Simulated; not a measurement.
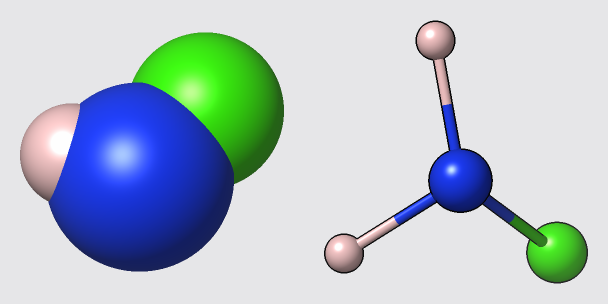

(Drawn from a calculation with the program.)

Both panels show the same species. Colours: silicon blue, chlorine green, hydrogen pink.

State: neutral, doublet. Geometry: moved along internal coordinates away from the minimum.

Give the formula.

ClH₂Si, 4 atoms: 1 chlorine, 2 hydrogen and 1 silicon.

What is its SMILES?

[SiH2]Cl

The run behind this (4 atoms in its input) needed 1 s (wall time) on 2 threads (processor not recorded). The program was a development build.
